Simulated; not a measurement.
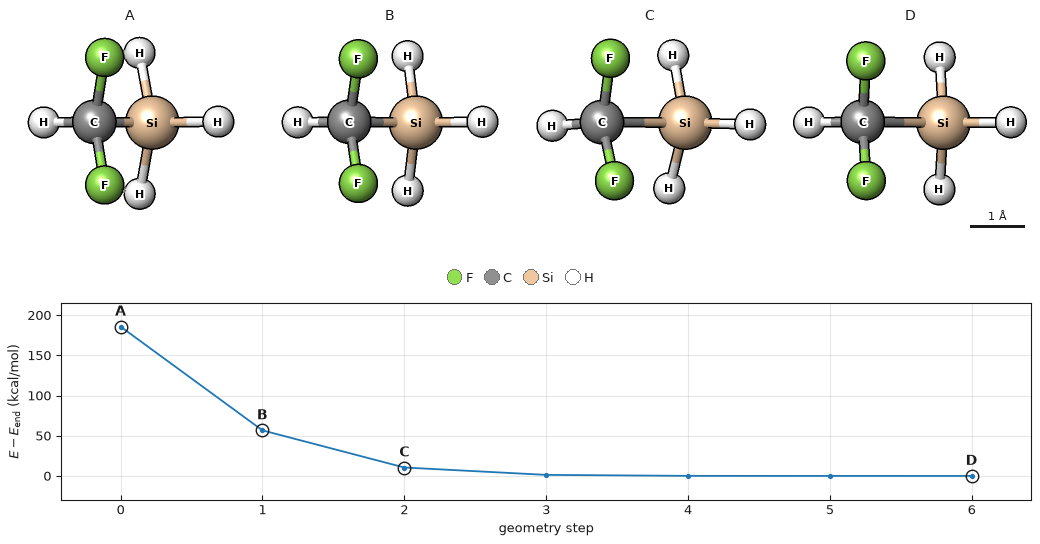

Frames of a relaxation of CH4F2Si, marked on the history of the run. A ball-and-stick model, seen from a free direction.



These are results of RKS PBE-D4/def2-SVP, not measurements.

The input:
```yaml
crystal:
  periodic: [false, false, false]
  atoms:
    - {symbol: F, position_ang: [0.481487, -0.800389, 1.391217]}
    - {symbol: C, position_ang: [0.625055, 0.037557, 0.258781]}
    - {symbol: F, position_ang: [1.372381, -0.538113, -0.797024]}
    - {symbol: Si, position_ang: [-0.626021, 0.042504, -0.249750]}
    - {symbol: H, position_ang: [0.928488, 1.104780, 0.510320]}
    - {symbol: H, position_ang: [-1.413942, 0.661444, 0.932128]}
    - {symbol: H, position_ang: [-0.937856, -1.462399, -0.559053]}
    - {symbol: H, position_ang: [-0.429592, 0.954616, -1.486620]}
basis:
  gaussian: {orbitals: def2-SVP}
hamiltonian: {xc: pbe, dispersion: d4}
relax: {f_tol: 0.03, max_steps: 250}
```

Command:
```bash
dft run in.yaml --threads 2 --pin off --events-out ev --progress --plain --max-ram 4352MiB
```

Q: Describe the path.

A: The largest moves after the best rigid fit, 0.46 Å, are those of H6 and H8. By element the largest moves are H 0.46 Å, F 0.44 Å, C 0.30 Å, Si 0.28 Å. Among the contacts that change: C2–Si4 1.350 → 1.934 Å, F1–Si4 2.152 → 2.718 Å, Si4–H7 1.568 → 1.500 Å, Si4–H6 1.549 → 1.502 Å. Among the angles between lasting bonds that change: C2–Si4–H6 100.7° → 108.7°, F1–C2–Si4 102.1° → 109.3°, F1–C2–H5 113.9° → 107.6°. The energy falls by 185.7 kcal/mol in 6 geometry steps. The largest force component goes from 35 to 0.018 eV/Å. The run took 8.5 s on 2 threads of Arm Neoverse V2, on a shared host. From step 0 to 1: H atoms move most (0.20 Å), energy −129.0 kcal/mol. From step 1 to 2: Si4 moves most (0.20 Å), energy −46.2 kcal/mol. From step 2 to 6: H6 moves most (0.22 Å), energy −10.5 kcal/mol.
